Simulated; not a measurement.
**HOPS (SMILES OP=S): density, localisation and related maps**

```xyz
4

O    -1.0063    0.1416   -1.9492
P     0.1554   -0.9208   -1.5095
S     1.3410   -0.0757   -0.2542
H    -0.9073    1.0052   -1.5130
```

Geometry: PBE0-D3(BJ)/def2-SVP.

These are results of isolated molecule in a Gaussian basis; Kohn-Sham density functional theory, functional PBE0, not measurements.

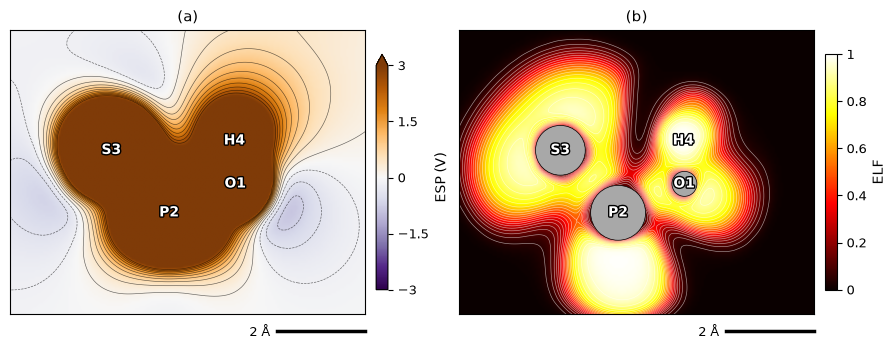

Figure 1. (a) electrostatic potential; (b) ELF on the molecular plane. Grey discs cover the atomic cores in the ELF map.

**What do the fields say about this system?**

- The plane passes through O, P, S and H nuclei.
- P–O (1.63 Å): the ELF peaks at about 0.85 between the atoms: a shared but strongly polarised pair.
- P–S (1.92 Å): the ELF peaks at about 0.85 between the atoms (localised, covalent bonding).
- O–H (0.97 Å): the ELF climbs to about 1 towards the hydrogen, as it does in any bond to H (a covalent bond by its length).
- The ELF also peaks beside P2, O1 and S3, away from the bonds: lone-pair regions.
- In this plane, outside the dense part of the molecule, the potential is most negative (−0.8 V) near O1.

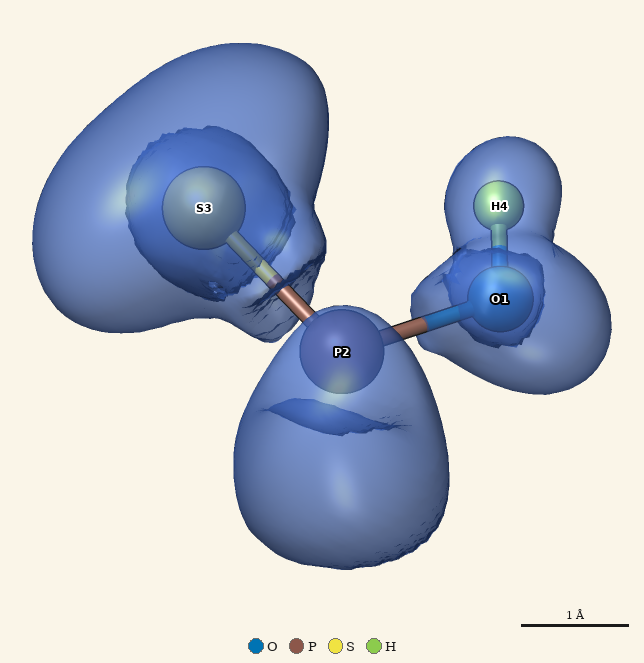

Figure 2. Isosurface of the ELF at 0.75 (blue), seen at a tilt. Only the valence region is drawn (cores and ρ < 0.01 e/Å³ removed).

**What do the ELF domains correspond to?**

The ELF exceeds this value in one region on S in which the atom's valence shell and bonds are merged, one lobe on P, pointing away from the bonds (lone pairs) and one joined region spread over several atoms (H, O), in which their bonds and any lone pairs are merged.

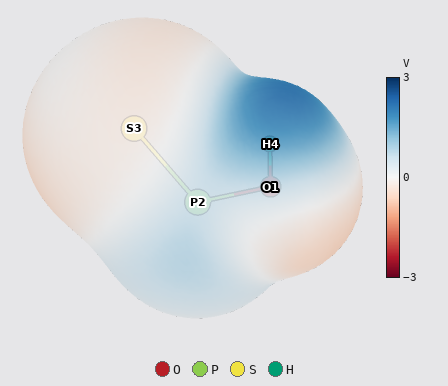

Figure 3. The electrostatic potential painted on the density surface at 0.001 e/bohr³, seen at a tilt; the colour scale runs from red (negative) to blue (positive).

**Describe the electrostatic potential map.**

The most negative region (about −0.6 V) lies over O1 and S3, the most positive (about +2.2 V) over H4.

Timing: the run behind this (4 atoms in its input) took 9.3 s on one thread of AMD EPYC (Zen 3). Command: `dft run input.yaml --threads 1 --pin off --max-ram 2610MiB --events-out events.jsonl --progress --plain --runs-dir runs`. The host was shared, and the program was a development build.
